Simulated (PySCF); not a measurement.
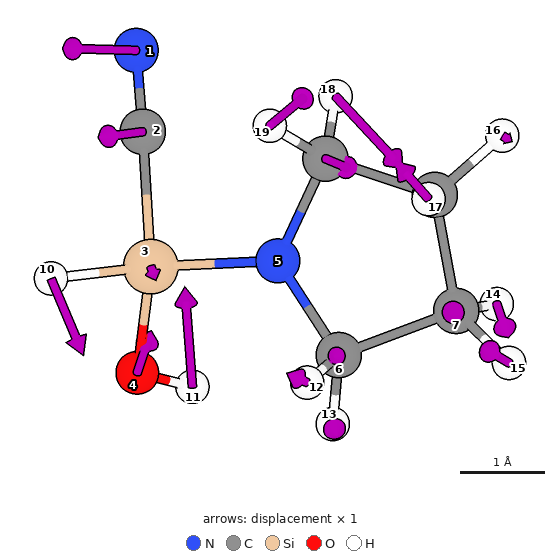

This is a relaxation of C₅H₁₀N₂OSi. The starting structure is drawn; purple arrows show the displacements, at their true length. The two geometries are superimposed by the best rigid fit.

A ball-and-stick model, seen at a tilt.

The start comes from GFN2-xTB. Its atoms were then displaced at random by about 0.01 Å.

Method: PBE0-D3(BJ)/def2-SVP geometry optimisation, gas phase in PySCF 2.14.0, density-fitted response routines. 

**What did the optimiser do to the structure, and how much energy did it gain?**

After 20 geometry steps the energy has fallen by 17.4 kJ/mol. An N atom moves most after the best rigid fit: 1.66 Å. By element the largest moves are N 1.66 Å, H 1.53 Å, C 1.00 Å, O 0.82 Å, Si 0.21 Å. Some distances before and after: H–Si 1.448 → 1.478 Å, C–N 1.437 → 1.467 Å, C–H 1.079 → 1.108 Å, C–N 1.477 → 1.461 Å. Bond angles that change, for instance: N–Si–H 121.4° → 110.4°, O–Si–N 112.7° → 118.7°, O–Si–H 100.5° → 105.0°. Among other motions, torsion angles change about N–Si by about 60°, C–N by about 25°, C–C by about 25°.

Time and hardware: the PBE0-D3(BJ)/def2-SVP geometry optimisation behind this (19 atoms in its input) took 15 min of wall time on one thread of Intel Xeon at 2.5 GHz, with a peak memory of 0.77 GiB. The host was shared with other jobs, which can slow a run.
